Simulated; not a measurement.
The calculation's input:

```
crystal:
  periodic: [false, false, false]
  atoms:
    - { symbol: Si, position_ang: [-0.19158, -0.068024, 0.079315] }
    - { symbol: H, position_ang: [-0.293937, -0.009212, 1.542766] }
    - { symbol: O, position_ang: [1.421922, -0.149151, -0.32547] }
    - { symbol: H, position_ang: [1.622151, -0.848132, -0.958558] }
    - { symbol: O, position_ang: [-0.964627, 1.183257, -0.656671] }
    - { symbol: H, position_ang: [-1.635031, 0.907638, -1.289356] }
    - { symbol: O, position_ang: [-0.887858, -1.472629, -0.487469] }
    - { symbol: H, position_ang: [-1.218765, -2.09057, 0.170553] }
    - { symbol: O, position_ang: [1.384225, 1.903303, 1.467927] }
    - { symbol: H, position_ang: [1.982883, 1.44966, 0.857445] }
    - { symbol: H, position_ang: [1.072317, 1.164062, 2.034019] }
basis:
  gaussian: { orbitals: def2-SVP }
hamiltonian:
  xc: pbe0
relax:
  f_tol: 0.03
  max_steps: 50
output:
  orbitals: {}
```

Launched as:

```sh
dft run input.yaml --threads 2 --pin off --max-ram 3072MiB --backend cpu --events-out ev --progress --plain --runs-dir out
```

The fields are those of the run's last geometry, not of the input's.

Computed with RKS PBE0/def2-SVP.

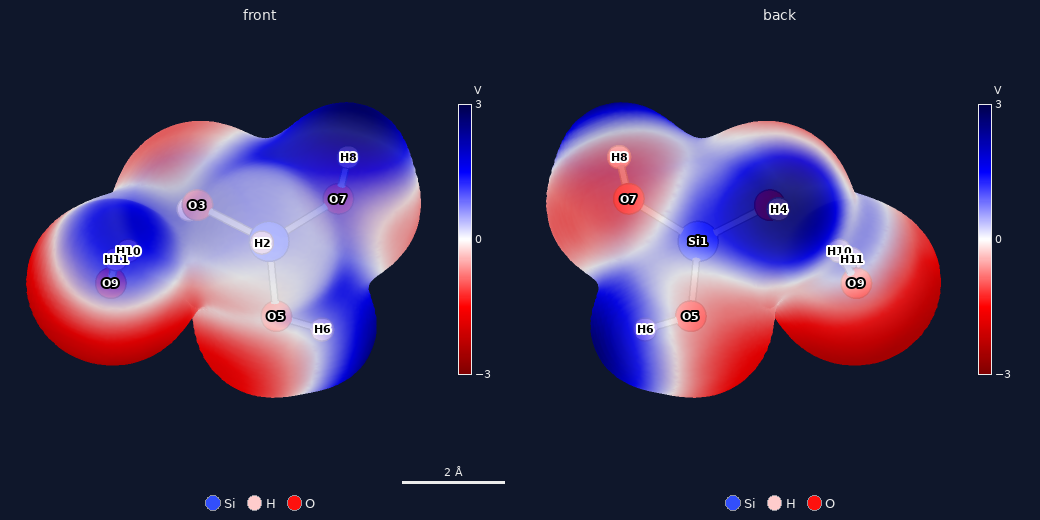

H$_{4}$O$_{3}$Si···H$_{2}$O. The molecular electrostatic potential painted on the density surface at 0.002 e/bohr³, seen from the front and from behind; the colour scale runs from red (negative) to blue (positive).

Describe the electrostatic potential map.

Answer. The most negative region (about −2.3 V, or −53 kcal/mol for a unit charge) lies over O9, the most positive (about +2.8 V, or +65 kcal/mol for a unit charge) over H8. O9 is a likely acceptor of a hydrogen bond.

A run of the PBE0/def2-SVP relaxation behind this (11 atoms in its input) took 41 s (wall time) on 2 threads of Arm Neoverse V1, with a peak memory of 0.22 GiB. The host was shared, so the time is rough. The program was a development build.
